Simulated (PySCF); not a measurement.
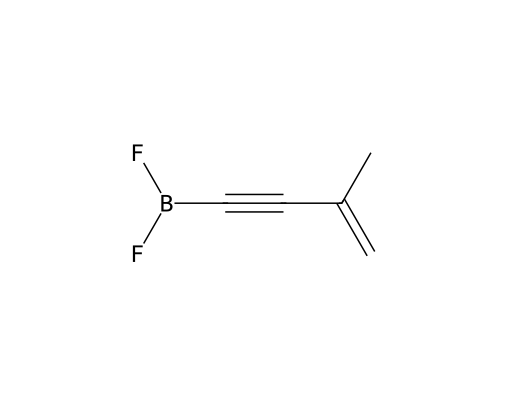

**Write the SMILES.**

C=C(C)C#CB(F)F

**What is the molecular formula?**

C5H5BF2.

More results for the same structure follow; atom numbers are the same in all pictures, views and colours differ. Computed geometry: GFN2-xTB optimisation. No frequency run is at hand to confirm it as a minimum.

### Shape

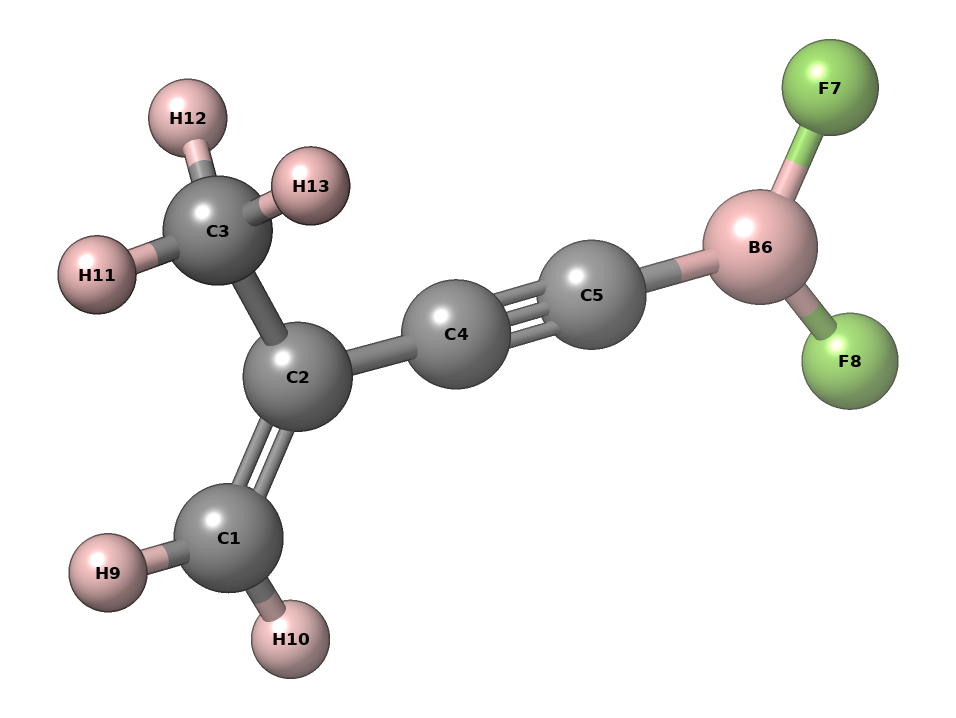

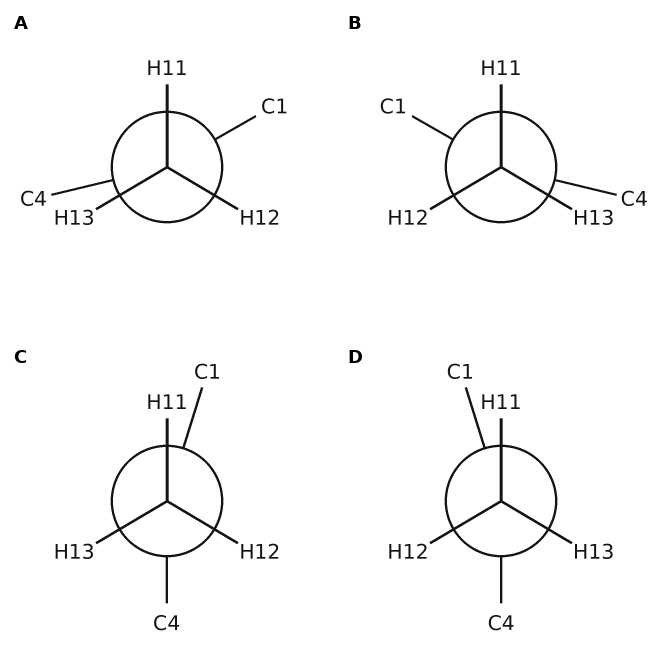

Depth is shown by fading: the farther an atom, the more it takes the colour of the background. Bonds that would overlap in a projection are set slightly apart. No frequency run is at hand to confirm it as a minimum.

**Which Newman projection shows the view along C3–C2, with C3 in front?**

C. The torsion angle H11–C3–C2–C1 is 0°, synperiplanar (eclipsed).

### Excitation

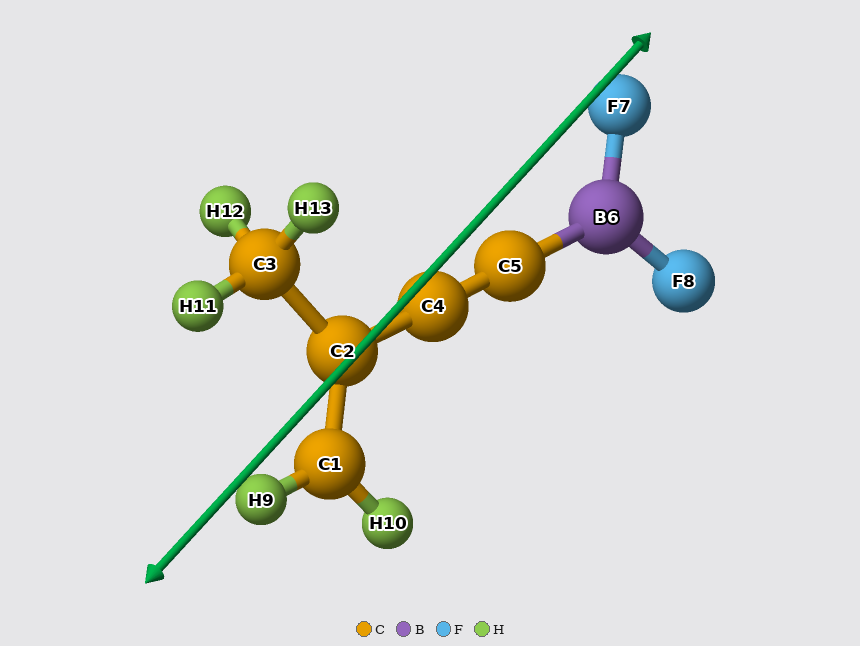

The double arrow shows the direction of the transition dipole to excited singlet state 2 (its length means nothing). No frequency run is at hand to confirm it as a minimum. Properties computed with TDDFT PBE0/def2-SVPD, vertical, gas phase, core orbitals frozen in the response (PySCF 2.14.0).

**Where does the transition lie, and how strong is it?**

5.06 eV (245 nm), oscillator strength 0.36, mainly HOMO → LUMO (weight 0.88); transition dipole 4.32 D.

### Polarisability

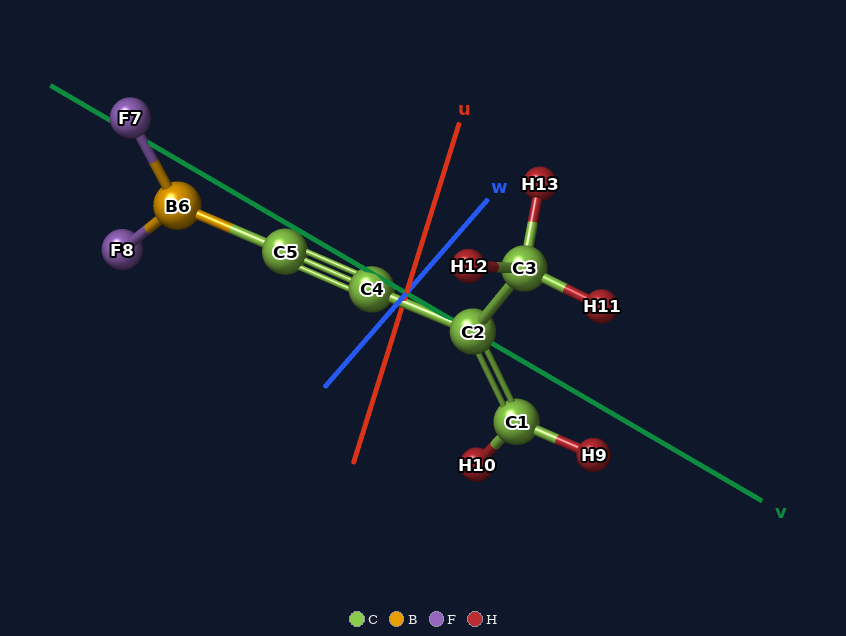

The lines u, v and w are the principal axes of the static dipole polarisability. No frequency run is at hand to confirm it as a minimum. Computed with PBE0/def2-SVPD (PySCF 2.14.0).

**Along which axis is the molecule most polarisable, and along which least?**

Most along v (nearly parallel to the C4–C5 bond), least along w.

**Give the three principal values.**

u 68.9, v 116.7, w 47.7 bohr³; mean 77.8, anisotropy 61.2 bohr³.

### NMR shielding

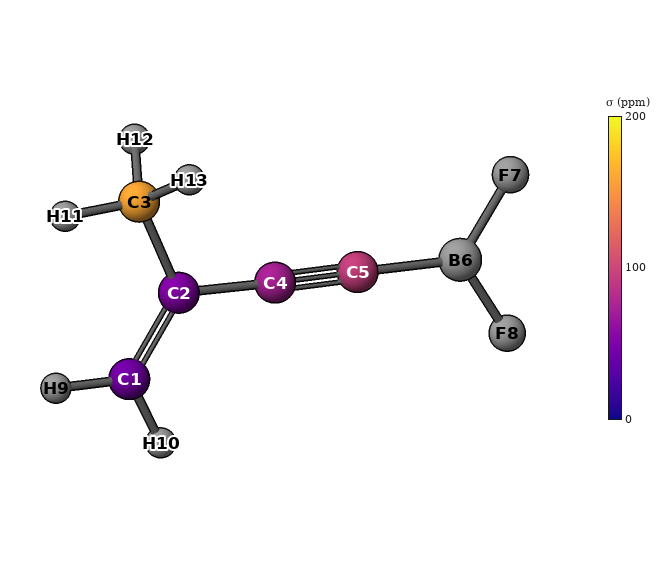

Atoms are coloured by their isotropic NMR shieldings (C only, the others grey). No frequency run is at hand to confirm it as a minimum. Method: GIAO PBE0/pcSseg-1 NMR shielding, non-relativistic, gas phase (PySCF 2.14.0).

List the isotropic NMR shieldings of the C atoms.

```csv
atom,σ (ppm)
C1,45.3
C2,53.5
C3,160.7
C4,75.4
C5,95.6
```

### Charges

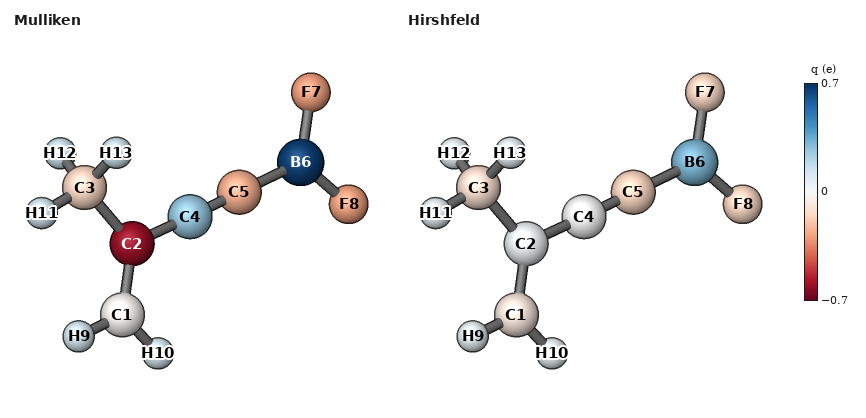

Atomic charges of one calculation by 2 schemes, on one colour scale. No frequency run is at hand to confirm it as a minimum. Computed with PBE0/pcSseg-1 (PySCF 2.14.0).

**Which scheme gives the most polar picture (largest mean size of the charges)?**

The Mulliken charges are the largest in size here.

**On which atom do the schemes disagree most?**

On C2 (from −0.60 to 0.02 e).

List the charges (e), one line for each set of equivalent atoms.

| atom | Mulliken | Hirshfeld |
| --- | --- | --- |
| C1 | −0.01 | −0.07 |
| C2 | −0.60 | 0.02 |
| C3 | −0.14 | −0.11 |
| C4 | 0.26 | 0.00 |
| C5 | −0.25 | −0.14 |
| B6 | 0.66 | 0.31 |
| F7 | −0.28 | −0.14 |
| F8 | −0.28 | −0.14 |
| H9 | 0.12 | 0.06 |
| H10 | 0.12 | 0.06 |
| H11 | 0.12 | 0.05 |
| H12, H13 | 0.14 | 0.05 |

Mulliken values depend strongly on the basis set and can even reverse the polarity of a bond. The geometry is semi-empirical. Around B such bond lengths and angles can be off by a tenth of an ångström or more and by several degrees, and values that hang on the shape move with them.

Wall-clock times with 13 atoms in the input: PBE0/pcSseg-1 NMR shielding, 13 s; TDDFT PBE0/def2-SVPD, 19 s. They ran on one thread of Intel Xeon 6975P-C. Each time covers all that its run computed. The hosts were shared, so the times are rough.
